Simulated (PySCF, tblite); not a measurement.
# C3H6O2: changes of charge, part 2 of 4

tblite 0.8.0 and PySCF 2.14.0. Atoms count from 0.

### Step 11. Single point (C₃H₆O₂+ (doublet), C[O+]C(C)=O): PBE0-D3(BJ)/ma-def2-TZVP in N,N-dimethylformamide

Geometry: GFN2-xTB.

What the job is given:

```
{"job": {"kind": "sp", "xc": "PBE0", "basis": "ma-def2-TZVP", "d3": "d3bj", "grid": 2, "solvent": "N,N-dimethylformamide"}, "charge": 1, "multiplicity": 2}
C      1.837190     0.102529     0.166829
O      0.480383     0.184628     0.516368
C     -0.424761     0.109061    -0.435110
C     -1.811755    -0.179582     0.142504
O     -0.268734     0.237550    -1.611086
H      2.030302     0.585631    -0.799591
H      2.379001     0.545556     1.014187
H      2.191631    -0.940390     0.106061
H     -2.403315    -0.760105    -0.564709
H     -2.270439     0.809410     0.258277
H     -1.717807    -0.683607     1.102415
```

Log:

```text
final grid: 88272 points
cycle   1  E = -267.9106588662  dE = -3.434e-04  |g| = 1.744e-02  |ddm| = 1.367e-01
cycle   2  E = -267.9105547548  dE =  1.041e-04  |g| = 2.467e-02  |ddm| = 2.515e-02
cycle   3  E = -267.9107857200  dE = -2.310e-04  |g| = 3.564e-03  |ddm| = 1.269e-02
cycle   4  E = -267.9107908174  dE = -5.097e-06  |g| = 1.031e-03  |ddm| = 2.508e-03
cycle   5  E = -267.9107914862  dE = -6.688e-07  |g| = 4.831e-04  |ddm| = 9.031e-04
cycle   6  E = -267.9107919511  dE = -4.649e-07  |g| = 3.514e-04  |ddm| = 9.534e-04
cycle   7  E = -267.9107923696  dE = -4.185e-07  |g| = 2.372e-04  |ddm| = 1.050e-03
cycle   8  E = -267.9107928029  dE = -4.333e-07  |g| = 1.342e-04  |ddm| = 1.673e-03
cycle   9  E = -267.9107929471  dE = -1.443e-07  |g| = 5.691e-05  |ddm| = 1.247e-03
cycle  10  E = -267.9107929633  dE = -1.618e-08  |g| = 1.909e-05  |ddm| = 3.698e-04
cycle  11  E = -267.9107929648  dE = -1.461e-09  |g| = 8.810e-06  |ddm| = 9.937e-05
converged SCF energy = -267.9107929648
```

Wall time 26 s (1 thread of Arm Neoverse N1, shared host); peak memory 0.67 GiB.

### Step 12. Single point (C₃H₆O₂): PBE0-D3(BJ)/ma-def2-TZVP in dichloromethane

Geometry: GFN2-xTB.

What the job is given:

```
{"job": {"kind": "sp", "xc": "PBE0", "basis": "ma-def2-TZVP", "d3": "d3bj", "grid": 2, "solvent": "dichloromethane"}, "charge": 0, "multiplicity": 1}
C      1.852225     0.071841     0.175568
O      0.488327    -0.097846     0.539312
C     -0.434626     0.039542    -0.421587
C     -1.819553    -0.137341     0.141461
O     -0.179107     0.287406    -1.569331
H      1.919727     0.600860    -0.776887
H      2.331211     0.643674     0.968711
H      2.325875    -0.907104     0.083794
H     -2.417207    -0.729347    -0.545751
H     -2.283037     0.842690     0.235428
H     -1.772987    -0.609035     1.117354
```

Log:

```text
final grid: 88272 points
cycle   1  E = -268.2055275755  dE = -5.022e-04  |g| = 3.759e-02  |ddm| = 2.033e-01
cycle   2  E = -268.2048817550  dE =  6.458e-04  |g| = 7.243e-02  |ddm| = 8.540e-02
cycle   3  E = -268.2057896257  dE = -9.079e-04  |g| = 3.994e-03  |ddm| = 4.534e-02
cycle   4  E = -268.2057919152  dE = -2.289e-06  |g| = 2.094e-03  |ddm| = 3.515e-03
cycle   5  E = -268.2057926391  dE = -7.239e-07  |g| = 4.748e-04  |ddm| = 1.640e-03
cycle   6  E = -268.2057926818  dE = -4.271e-08  |g| = 1.704e-04  |ddm| = 7.338e-04
cycle   7  E = -268.2057926881  dE = -6.331e-09  |g| = 2.905e-05  |ddm| = 1.457e-04
converged SCF energy = -268.2057926881
```

Run time: 11 s. Hardware: 1 thread of Arm Neoverse N1, shared host; peak memory 0.67 GiB.

### Step 13. Single point (C3H6O2+ (doublet), C[O+]C(C)=O): PBE0-D3(BJ)/ma-def2-TZVP in dichloromethane

Geometry: GFN2-xTB.

What the job is given:

```
{"job": {"kind": "sp", "xc": "PBE0", "basis": "ma-def2-TZVP", "d3": "d3bj", "grid": 2, "solvent": "dichloromethane"}, "charge": 1, "multiplicity": 2}
C      1.837190     0.102529     0.166829
O      0.480383     0.184628     0.516368
C     -0.424761     0.109061    -0.435110
C     -1.811755    -0.179582     0.142504
O     -0.268734     0.237550    -1.611086
H      2.030302     0.585631    -0.799591
H      2.379001     0.545556     1.014187
H      2.191631    -0.940390     0.106061
H     -2.403315    -0.760105    -0.564709
H     -2.270439     0.809410     0.258277
H     -1.717807    -0.683607     1.102415
```

Log:

```text
final grid: 88272 points
cycle   1  E = -267.9024590264  dE = -2.588e-04  |g| = 1.549e-02  |ddm| = 1.199e-01
cycle   2  E = -267.9023718816  dE =  8.714e-05  |g| = 2.219e-02  |ddm| = 2.197e-02
cycle   3  E = -267.9025587446  dE = -1.869e-04  |g| = 3.212e-03  |ddm| = 1.144e-02
cycle   4  E = -267.9025628587  dE = -4.114e-06  |g| = 9.392e-04  |ddm| = 2.269e-03
cycle   5  E = -267.9025633667  dE = -5.080e-07  |g| = 4.099e-04  |ddm| = 7.580e-04
cycle   6  E = -267.9025637001  dE = -3.334e-07  |g| = 2.940e-04  |ddm| = 8.048e-04
cycle   7  E = -267.9025639962  dE = -2.962e-07  |g| = 2.007e-04  |ddm| = 8.839e-04
cycle   8  E = -267.9025642972  dE = -3.009e-07  |g| = 1.152e-04  |ddm| = 1.371e-03
cycle   9  E = -267.9025644025  dE = -1.053e-07  |g| = 5.132e-05  |ddm| = 1.043e-03
cycle  10  E = -267.9025644158  dE = -1.332e-08  |g| = 1.686e-05  |ddm| = 3.387e-04
cycle  11  E = -267.9025644170  dE = -1.221e-09  |g| = 7.646e-06  |ddm| = 9.417e-05
converged SCF energy = -267.9025644170
```

Run time: 26 s. Hardware: 1 thread of Arm Neoverse N1, shared host; peak memory 0.67 GiB.

### Step 14. Single point (C₃H₆O₂− (doublet)): PBE0-D3(BJ)/ma-def2-TZVP

Geometry: GFN2-xTB, that of another charge or spin state.

What the job is given:

```
{"job": {"kind": "sp", "xc": "PBE0", "basis": "ma-def2-TZVP", "d3": "d3bj", "grid": 2}, "charge": -1, "multiplicity": 2}
C      1.852225     0.071841     0.175568
O      0.488327    -0.097846     0.539312
C     -0.434626     0.039542    -0.421587
C     -1.819553    -0.137341     0.141461
O     -0.179107     0.287406    -1.569331
H      1.919727     0.600860    -0.776887
H      2.331211     0.643674     0.968711
H      2.325875    -0.907104     0.083794
H     -2.417207    -0.729347    -0.545751
H     -2.283037     0.842690     0.235428
H     -1.772987    -0.609035     1.117354
```

Log:

```text
final grid: 88272 points
cycle   1  E = -268.1671585170  dE = -5.404e-03  |g| = 6.330e-02  |ddm| = 1.438e+02
cycle   2  E = -268.1656092218  dE =  1.549e-03  |g| = 1.002e-01  |ddm| = 6.806e+01
cycle   3  E = -268.1697109252  dE = -4.102e-03  |g| = 2.322e-02  |ddm| = 2.057e+01
cycle   4  E = -268.1699675223  dE = -2.566e-04  |g| = 3.310e-03  |ddm| = 1.810e+01
cycle   5  E = -268.1700557919  dE = -8.827e-05  |g| = 1.992e-03  |ddm| = 3.560e+01
cycle   6  E = -268.1700807945  dE = -2.500e-05  |g| = 1.087e-03  |ddm| = 1.674e+01
cycle   7  E = -268.1700924588  dE = -1.166e-05  |g| = 5.750e-04  |ddm| = 1.356e+01
cycle   8  E = -268.1700959359  dE = -3.477e-06  |g| = 3.359e-04  |ddm| = 7.578e+00
cycle   9  E = -268.1700964248  dE = -4.889e-07  |g| = 1.528e-04  |ddm| = 2.199e+00
cycle  10  E = -268.1700965300  dE = -1.053e-07  |g| = 4.798e-05  |ddm| = 6.224e-01
cycle  11  E = -268.1700965643  dE = -3.428e-08  |g| = 3.176e-05  |ddm| = 3.752e-01
cycle  12  E = -268.1700965749  dE = -1.054e-08  |g| = 1.181e-05  |ddm| = 1.667e-01
cycle  13  E = -268.1700965763  dE = -1.398e-09  |g| = 6.704e-06  |ddm| = 6.864e-02
converged SCF energy = -268.1700965763
```

It took 29 s on 1 thread of Arm Neoverse N1, shared host; peak memory 0.67 GiB.

### Step 15. Geometry optimisation with GFN2-xTB

This step treats C3H6O2− (doublet), labelled `CO[C](C)[O-]` (the label fixes atoms and charge, not where charge and spin sit).

What the job is given:

```
{"job": {"kind": "relax", "xc": "GFN2-xTB", "basis": "xTB"}, "charge": -1, "multiplicity": 2}
C      1.868500     0.065700     0.170300
O      0.477600    -0.089200     0.516300
C     -0.417200     0.031900    -0.418400
C     -1.822000    -0.122700     0.120900
O     -0.182300     0.283600    -1.558000
H      1.908700     0.599100    -0.785700
H      2.331600     0.649500     0.957700
H      2.337300    -0.898100     0.088800
H     -2.408200    -0.736200    -0.547000
H     -2.292400     0.840000     0.240700
H     -1.779900    -0.613000     1.110500
```

Log:

```text
step      E/eV     max force
  0    -481.06597   10.273
  1    -481.79963    6.790
  2    -482.18144    1.599
  3    -482.21890    0.721
  4    -482.23649    0.601
  5    -482.30191    0.772
  6    -482.31711    0.620
  7    -482.35336    0.438
  8    -482.36316    0.460
  9    -482.37961    0.408
 10    -482.39381    0.254
 11    -482.39770    0.251
 12    -482.40746    0.310
 13    -482.41187    0.253
 14    -482.41407    0.108
 15    -482.41462    0.069
 16    -482.41498    0.055
 17    -482.41530    0.063
 18    -482.41562    0.059
 19    -482.41589    0.047
 20    -482.41612    0.051
 21    -482.41643    0.059
 22    -482.41702    0.086
 23    -482.41816    0.111
 24    -482.42020    0.143
 25    -482.42287    0.166
 26    -482.42538    0.184
 27    -482.42864    0.192
 28    -482.43144    0.207
 29    -482.43407    0.134
 30    -482.43507    0.197
 31    -482.43661    0.098
 32    -482.43753    0.067
 33    -482.43869    0.059
 34    -482.43931    0.062
 35    -482.43976    0.077
 36    -482.44017    0.072
 37    -482.44053    0.055
 38    -482.44086    0.052
 39    -482.44116    0.041
 40    -482.44140    0.043
 41    -482.44158    0.037
 42    -482.44172    0.036
 43    -482.44189    0.039
 44    -482.44224    0.044
 45    -482.44250    0.050
 46    -482.44287    0.051
 47    -482.44311    0.046
 48    -482.44333    0.040
 49    -482.44352    0.032
 50    -482.44364    0.025
 51    -482.44370    0.021
 52    -482.44374    0.020
 53    -482.44380    0.025
 54    -482.44388    0.034
 55    -482.44400    0.031
 56    -482.44411    0.030
 57    -482.44419    0.027
 58    -482.44426    0.024
 59    -482.44431    0.025
 60    -482.44437    0.023
 61    -482.44443    0.019
 62    -482.44453    0.024
 63    -482.44465    0.034
 64    -482.44478    0.041
 65    -482.44492    0.041
 66    -482.44512    0.044
 67    -482.44537    0.033
 68    -482.44565    0.038
 69    -482.44579    0.023
 70    -482.44584    0.015
 71    -482.44585    0.013
 72    -482.44587    0.009
```

Along the way: (not every step is listed)

```tsv
step	energy from step 0 (eV)	largest force (eV/Å)
0	0.0000	10.2729
1	-0.7337	6.7903
2	-1.1155	1.5987
3	-1.1529	0.7206
4	-1.1705	0.6014
5	-1.2359	0.7716
6	-1.2511	0.6201
7	-1.2874	0.4377
8	-1.2972	0.4598
13	-1.3459	0.2531
18	-1.3496	0.0588
23	-1.3522	0.1112
28	-1.3655	0.2067
33	-1.3727	0.0586
38	-1.3749	0.0515
43	-1.3759	0.0388
48	-1.3774	0.0404
53	-1.3778	0.0255
58	-1.3783	0.0240
63	-1.3787	0.0340
67	-1.3794	0.0327
68	-1.3797	0.0383
69	-1.3798	0.0230
70	-1.3799	0.0149
71	-1.3799	0.0135
72	-1.3799	0.0088
```

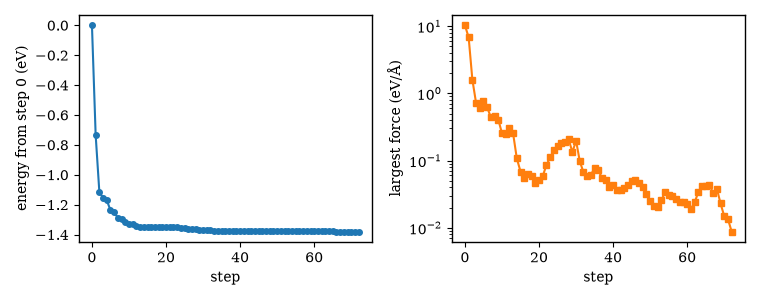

Energy and force, step by step.

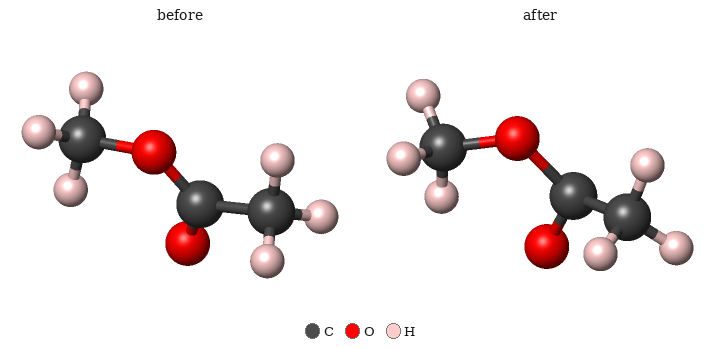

The geometry before (left) and after (right).

Close pairs (by a distance rule), those that changed most:

```tsv
bond	before (Å)	after (Å)	change (Å)
O1–C2	1.300	1.517	+0.217
C2–O4	1.190	1.285	+0.095
C0–O1	1.442	1.380	-0.061
C0–H7	1.075	1.104	+0.029
C3–H9	1.078	1.105	+0.027
C0–H6	1.084	1.105	+0.021
C3–H10	1.105	1.091	-0.014
C3–H8	1.080	1.091	+0.011
```

The final coordinates are the input of the step that follows.

### Step 16. Vibrational analysis with GFN2-xTB

What the job is given:

```
{"job": {"kind": "ir", "xc": "GFN2-xTB", "basis": "xTB"}, "charge": -1, "multiplicity": 2}
C      1.795696     0.105671     0.199613
O      0.585190    -0.463263     0.540590
C     -0.459545    -0.397145    -0.556840
C     -1.783705    -0.103502     0.137820
O     -0.128403     0.183215    -1.654529
H      1.720254     0.500643    -0.826074
H      2.053140     0.932545     0.885493
H      2.609212    -0.639110     0.238187
H     -2.599104    -0.267903    -0.568587
H     -1.864315     0.933429     0.510451
H     -1.906723    -0.773899     0.990021
```

Log:

```text
mode    cm-1     km/mol
  1      56.7      9.93
  2     130.6      0.54
  3     165.7      2.67
  4     294.3     15.05
  5     369.1      9.56
  6     417.2     10.43
  7     557.8      3.64
  8     665.1    181.48
  9     909.7     69.50
 10    1005.1     32.03
 11    1025.8    135.04
 12    1081.2     39.53
 13    1140.1     40.43
 14    1149.7      9.59
 15    1347.6     13.89
 16    1376.2      1.58
 17    1473.9    208.99
 18    1476.5      0.41
 19    1489.5     21.20
 20    1505.2     26.09
 21    1507.1     33.09
 22    2726.3    171.99
 23    2761.0    245.18
 24    2816.0    114.96
 25    2837.0    129.75
 26    2965.2    102.66
 27    2975.9    104.48
ZPE 216.677  H(298)-E 236.364  G(298)-E 137.269 kJ/mol  S 332.37 J/(mol K)
```

Which atoms move in the most intense modes:

```tsv
cm⁻¹	km/mol	atoms
665	181.5	O1 43 %, C2 31 %
1026	135.0	H10 26 %, C2 23 %, C3 19 %, H8 16 %
1474	209.0	C2 48 %, O4 27 %
2726	172.0	H9 92 %
2761	245.2	H6 65 %, H7 26 %
2816	115.0	H7 56 %, H6 21 %, H5 16 %
2837	129.8	H5 78 %, H7 12 %
2976	104.5	H8 93 %
```

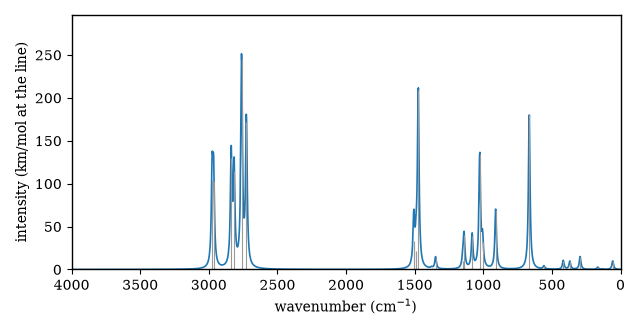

The infrared spectrum from these modes, unscaled. Lines are broadened to a width of 14 cm⁻¹ (Lorentzian).

### Step 17. Single point (C₃H₆O₂): PBE0-D3(BJ)/ma-def2-TZVP

Geometry: GFN2-xTB, that of another charge or spin state.

The job, as its differences from that of step 16:

```diff
@@ -1,2 +1,2 @@
-{"job": {"kind": "ir", "xc": "GFN2-xTB", "basis": "xTB"}, "charge": -1, "multiplicity": 2}
+{"job": {"kind": "sp", "xc": "PBE0", "basis": "ma-def2-TZVP", "d3": "d3bj", "grid": 2}, "charge": 0, "multiplicity": 1}
 C      1.795696     0.105671     0.199613
```

Log:

```text
coarse grid: 9152 points
cycle   1  E = -267.9632667592  dE =  4.519e-01  |g| = 9.597e-01  |ddm| = 2.272e+00
cycle   2  E = -267.2244158687  dE =  7.389e-01  |g| = 2.176e+00  |ddm| = 1.857e+00
cycle   3  E = -268.1191269012  dE = -8.947e-01  |g| = 3.827e-01  |ddm| = 1.448e+00
cycle   4  E = -268.1433429357  dE = -2.422e-02  |g| = 1.664e-01  |ddm| = 3.218e-01
cycle   5  E = -268.1480785321  dE = -4.736e-03  |g| = 3.590e-02  |ddm| = 1.037e-01
cycle   6  E = -268.1483636443  dE = -2.851e-04  |g| = 8.816e-03  |ddm| = 2.507e-02
cycle   7  E = -268.1483795490  dE = -1.590e-05  |g| = 2.162e-03  |ddm| = 6.857e-03
cycle   8  E = -268.1483804518  dE = -9.029e-07  |g| = 6.117e-04  |ddm| = 1.912e-03
final grid: 88272 points
cycle   9  E = -268.1423753108  dE = -2.759e-05  |g| = 1.378e-02  |ddm| = 4.660e-02
cycle  10  E = -268.1422845441  dE =  9.077e-05  |g| = 2.608e-02  |ddm| = 1.904e-02
cycle  11  E = -268.1424074851  dE = -1.229e-04  |g| = 3.713e-03  |ddm| = 1.385e-02
cycle  12  E = -268.1424099154  dE = -2.430e-06  |g| = 8.757e-04  |ddm| = 2.289e-03
cycle  13  E = -268.1424100524  dE = -1.370e-07  |g| = 2.683e-04  |ddm| = 6.762e-04
cycle  14  E = -268.1424100674  dE = -1.496e-08  |g| = 4.016e-05  |ddm| = 1.944e-04
cycle  15  E = -268.1424100677  dE = -3.815e-10  |g| = 1.179e-05  |ddm| = 3.837e-05
converged SCF energy = -268.1424100677
```

Run time: 14 s. Hardware: 1 thread of Arm Neoverse N1, shared host; peak memory 0.62 GiB.

### Step 18. Single point (C₃H₆O₂− (doublet), CO[C](C)[O-]): PBE0-D3(BJ)/ma-def2-TZVP

Geometry: GFN2-xTB.

The job, as its differences from that of step 17:

```diff
@@ -1,2 +1,2 @@
-{"job": {"kind": "sp", "xc": "PBE0", "basis": "ma-def2-TZVP", "d3": "d3bj", "grid": 2}, "charge": 0, "multiplicity": 1}
+{"job": {"kind": "sp", "xc": "PBE0", "basis": "ma-def2-TZVP", "d3": "d3bj", "grid": 2}, "charge": -1, "multiplicity": 2}
 C      1.795696     0.105671     0.199613
```

Log:

```text
final grid: 88272 points
cycle   1  E = -267.8656750067  dE =  2.221e-01  |g| = 6.656e-01  |ddm| = 1.143e+02
cycle   2  E = -267.2285365691  dE =  6.371e-01  |g| = 1.352e+00  |ddm| = 1.145e+02
cycle   3  E = -268.1013543437  dE = -8.728e-01  |g| = 2.947e-01  |ddm| = 1.641e+00
cycle   4  E = -268.1362367915  dE = -3.488e-02  |g| = 1.637e-01  |ddm| = 1.550e+00
cycle   5  E = -268.1475982696  dE = -1.136e-02  |g| = 3.949e-02  |ddm| = 3.160e-01
cycle   6  E = -268.1482765467  dE = -6.783e-04  |g| = 2.089e-02  |ddm| = 2.434e-01
cycle   7  E = -268.1484638030  dE = -1.873e-04  |g| = 8.233e-03  |ddm| = 4.195e-01
cycle   8  E = -268.1484992886  dE = -3.549e-05  |g| = 1.977e-03  |ddm| = 1.209e-01
cycle   9  E = -268.1485044305  dE = -5.142e-06  |g| = 6.968e-04  |ddm| = 1.704e-01
cycle  10  E = -268.1485053514  dE = -9.209e-07  |g| = 3.791e-04  |ddm| = 7.632e-02
cycle  11  E = -268.1485055516  dE = -2.002e-07  |g| = 1.824e-04  |ddm| = 3.039e-02
cycle  12  E = -268.1485055894  dE = -3.774e-08  |g| = 8.610e-05  |ddm| = 1.197e-02
cycle  13  E = -268.1485056006  dE = -1.122e-08  |g| = 3.438e-05  |ddm| = 7.373e-03
cycle  14  E = -268.1485056016  dE = -9.920e-10  |g| = 2.057e-05  |ddm| = 1.795e-03
converged SCF energy = -268.1485056016
```

Wall time 31 s (1 thread of Arm Neoverse N1, shared host); peak memory 0.67 GiB.

### Step 19. Single point (C₃H₆O₂− (doublet), CO[C](C)[O-]): PBE0-D3(BJ)/ma-def2-TZVP in N,N-dimethylformamide

Geometry: GFN2-xTB.

The job, as its differences from that of step 18:

```diff
@@ -1,2 +1,2 @@
-{"job": {"kind": "sp", "xc": "PBE0", "basis": "ma-def2-TZVP", "d3": "d3bj", "grid": 2}, "charge": -1, "multiplicity": 2}
+{"job": {"kind": "sp", "xc": "PBE0", "basis": "ma-def2-TZVP", "d3": "d3bj", "grid": 2, "solvent": "N,N-dimethylformamide"}, "charge": -1, "multiplicity": 2}
 C      1.795696     0.105671     0.199613
```

Log:

```text
final grid: 88272 points
cycle   1  E = -268.2407216406  dE = -6.053e-03  |g| = 6.216e-02  |ddm| = 2.070e+00
cycle   2  E = -268.2394921806  dE =  1.229e-03  |g| = 8.919e-02  |ddm| = 8.231e-01
cycle   3  E = -268.2429728993  dE = -3.481e-03  |g| = 1.268e-02  |ddm| = 1.886e-01
cycle   4  E = -268.2430453420  dE = -7.244e-05  |g| = 5.630e-03  |ddm| = 7.009e-02
cycle   5  E = -268.2430717392  dE = -2.640e-05  |g| = 1.997e-03  |ddm| = 9.389e-02
cycle   6  E = -268.2430755466  dE = -3.807e-06  |g| = 1.132e-03  |ddm| = 3.258e-02
cycle   7  E = -268.2430763933  dE = -8.467e-07  |g| = 3.808e-04  |ddm| = 7.764e-03
cycle   8  E = -268.2430765314  dE = -1.381e-07  |g| = 1.821e-04  |ddm| = 3.293e-03
cycle   9  E = -268.2430765701  dE = -3.868e-08  |g| = 4.336e-05  |ddm| = 3.987e-03
cycle  10  E = -268.2430765744  dE = -4.385e-09  |g| = 1.350e-05  |ddm| = 1.897e-03
converged SCF energy = -268.2430765744
```

Run time: 24 s. Hardware: 1 thread of Arm Neoverse N1, shared host; peak memory 0.67 GiB.

### Step 20. Single point (C3H6O2− (doublet), CO[C](C)[O-]): PBE0-D3(BJ)/ma-def2-TZVP in dichloromethane

Geometry: GFN2-xTB.

The job, as its differences from that of step 19:

```diff
@@ -1,2 +1,2 @@
-{"job": {"kind": "sp", "xc": "PBE0", "basis": "ma-def2-TZVP", "d3": "d3bj", "grid": 2, "solvent": "N,N-dimethylformamide"}, "charge": -1, "multiplicity": 2}
+{"job": {"kind": "sp", "xc": "PBE0", "basis": "ma-def2-TZVP", "d3": "d3bj", "grid": 2, "solvent": "dichloromethane"}, "charge": -1, "multiplicity": 2}
 C      1.795696     0.105671     0.199613
```

Log:

```text
final grid: 88272 points
cycle   1  E = -268.2316158635  dE = -4.828e-03  |g| = 5.820e-02  |ddm| = 2.037e+00
cycle   2  E = -268.2304387891  dE =  1.177e-03  |g| = 8.424e-02  |ddm| = 7.788e-01
cycle   3  E = -268.2335870126  dE = -3.148e-03  |g| = 1.185e-02  |ddm| = 1.764e-01
cycle   4  E = -268.2336513275  dE = -6.431e-05  |g| = 5.393e-03  |ddm| = 8.008e-02
cycle   5  E = -268.2336762221  dE = -2.489e-05  |g| = 1.944e-03  |ddm| = 1.033e-01
cycle   6  E = -268.2336802119  dE = -3.990e-06  |g| = 1.110e-03  |ddm| = 4.129e-02
cycle   7  E = -268.2336810537  dE = -8.419e-07  |g| = 3.670e-04  |ddm| = 1.082e-02
cycle   8  E = -268.2336811790  dE = -1.253e-07  |g| = 1.741e-04  |ddm| = 2.749e-03
cycle   9  E = -268.2336812120  dE = -3.301e-08  |g| = 4.139e-05  |ddm| = 3.896e-03
cycle  10  E = -268.2336812157  dE = -3.658e-09  |g| = 1.333e-05  |ddm| = 1.983e-03
converged SCF energy = -268.2336812157
```

It took 24 s on 1 thread of Arm Neoverse N1, shared host; peak memory 0.67 GiB.

(Continued in part 3 of 4.)
